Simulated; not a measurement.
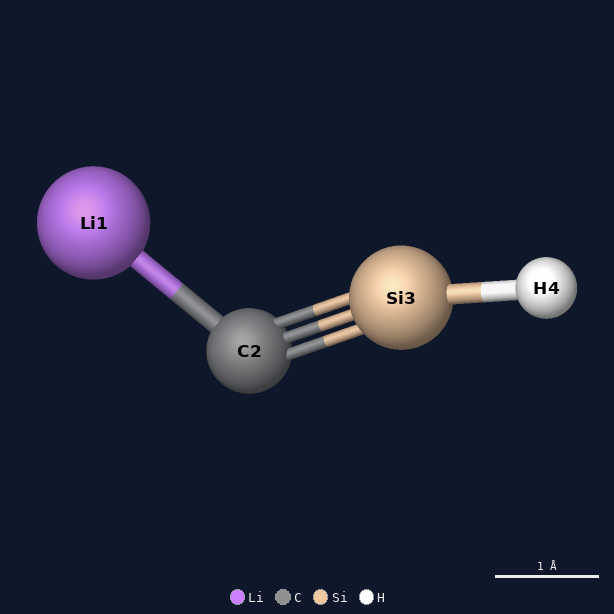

Source: calculation with the program.

Atoms carry their numbers in the input. Geometry: atoms displaced at random (about 0.03 Å) from a stationary point of GFN2-xTB.

Estimate the angles Li1–C2–Si3, C2–Si3–H4.

```tsv
angle	degrees
Li1–C2–Si3	118.8
C2–Si3–H4	164.6
```

Run time: the CCSD(T)/def2-TZVPP run behind this (4 atoms in its input) took 8.1 s of wall time on 4 threads (processor not recorded). The program was a development build.
